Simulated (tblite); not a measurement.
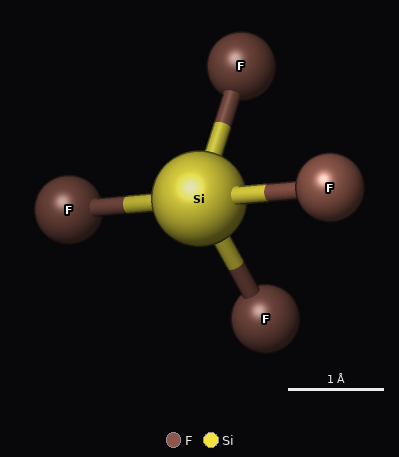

The structure (ball-and-stick view, seen at a tilt).

**SiF4 (charge −1): frequency calculation**

The run: frequency calculation of SiF4, charge −1, multiplicity 2. Method and program: GFN2-xTB harmonic vibrations, gas phase (tblite 0.8.0).

### Input
```
{"job": {"kind": "ir", "xc": "GFN2-xTB", "basis": "xTB"}, "charge": -1, "multiplicity": 2}
F      1.394574     0.037652     0.403792
Si    -0.232196     0.078399     0.267219
F     -0.156830     1.769583    -0.127526
F     -0.305077    -1.613850     0.658719
F     -0.663830    -0.260909    -1.270780
```

The first line tells a small driver script what to run in tblite; the rest is the geometry in Å.

Run as:
```bash
OMP_NUM_THREADS=1 python <driver script> task.json out
```

### Log
```
mode    cm-1     km/mol
  1     122.8      0.33
  2     240.7     14.58
  3     290.5      0.00
  4     341.4     16.81
  5     343.1     79.19
  6     425.8     15.08
  7     538.0    502.43
  8     714.3    122.57
  9     769.5    277.97
ZPE 22.645  H(298)-E 40.545  G(298)-E -54.962 kJ/mol  S 320.33 J/(mol K)
```

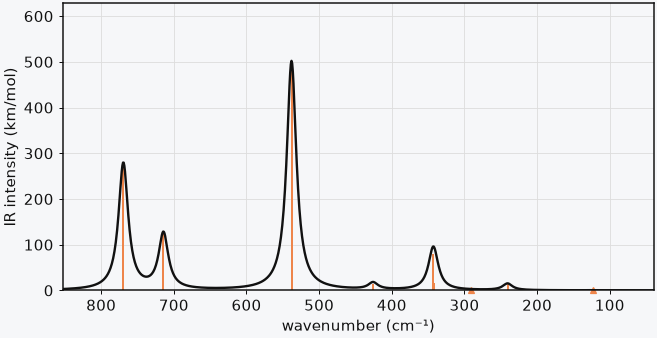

Harmonic infrared spectrum, unscaled: sticks (degenerate modes added up, dark ones marked on the axis) with a Lorentzian envelope of 16 cm⁻¹ full width, scaled to the tallest stick. 9 modes from 123 to 770 cm⁻¹, none imaginary. The strongest line is at 538 cm⁻¹ (502 km/mol). All modes, in cm⁻¹ (km/mol): 123 (0.3), 241 (14.6), 290 (0.0), 341 (16.8), 343 (79), 426 (15.1), 538 (502), 714 (123), 770 (278).

### Results in brief

```json
{"quantity": "outcome", "value": "converged"}
{"quantity": "total energy", "value": "−572.6077 eV"}
{"quantity": "zero-point energy", "value": "5.4120 kcal/mol"}
{"quantity": "hardware", "value": "1 CPU thread, shared host"}
{"quantity": "peak memory", "value": "0.38 GiB"}
```

Cost: the GFN2-xTB harmonic vibrations run behind this (5 atoms in its input) needed 0.13 s (wall time) on one thread of Intel Xeon at 2.8 GHz. The machine was shared with other jobs.
